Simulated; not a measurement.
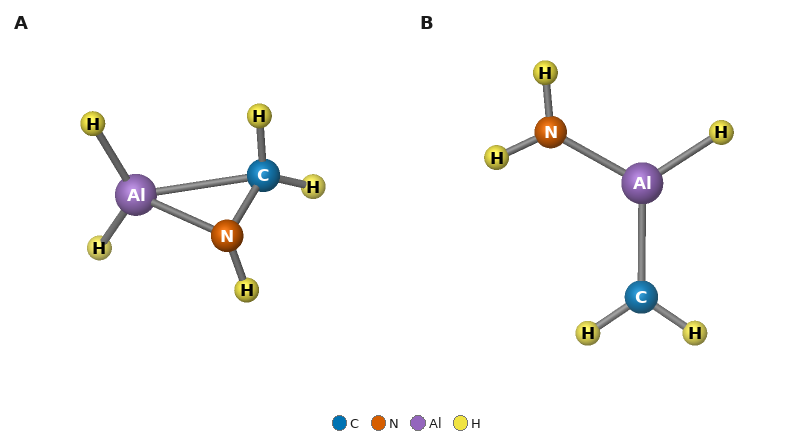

2 stationary structures of one formula. State: neutral, doublet. Geometries: PBE0-D4/def2-TZVP. Electronic energies: UHF-CCSD(T) (frozen core)/def2-TZVPP, without zero-point energy. No frequency run is at hand to confirm each as a minimum. Each is one conformer, not always the lowest.

> Which is lowest in energy, and by how much?

B is lowest (Cs); A lies 79.9 kJ/mol above it (C1).

Give E(B) − E(A) in kJ/mol at these levels too: PBE0-D4/def2-TZVPP; B3LYP-D4/def2-TZVPP; UHF-CCSD(T) (frozen core)/def2-TZVPP; PBE-D4/def2-TZVPP; ωB97M-V/def2-TZVPP; r2SCAN-D4/def2-TZVPP; PBE0-D4/def2-TZVP.

```json
{"level": "PBE0-D4/def2-TZVPP", "E(B) − E(A) (kJ/mol)": "−67.6"}
{"level": "B3LYP-D4/def2-TZVPP", "E(B) − E(A) (kJ/mol)": "−75.3"}
{"level": "UHF-CCSD(T) (frozen core)/def2-TZVPP", "E(B) − E(A) (kJ/mol)": "−79.9"}
{"level": "PBE-D4/def2-TZVPP", "E(B) − E(A) (kJ/mol)": "−57.5"}
{"level": "ωB97M-V/def2-TZVPP", "E(B) − E(A) (kJ/mol)": "−73.6"}
{"level": "r2SCAN-D4/def2-TZVPP", "E(B) − E(A) (kJ/mol)": "−74.8"}
{"level": "PBE0-D4/def2-TZVP", "E(B) − E(A) (kJ/mol)": "−65.1"}
```

Cost: 14 timed runs behind this (inputs of 8 atoms) needed 3.9 s to 2.2 min of wall time each (median 9.3 s), on 2 threads of Arm Neoverse V1. Of these: PBE-D4/def2-TZVPP (2 runs), 3.9 to 4.4 s each; CCSD(T)/def2-TZVPP (2 runs), 2.1 to 2.2 min each. This isn't a like-for-like benchmark. The hosts were shared, so the times are rough. The program was a development build.
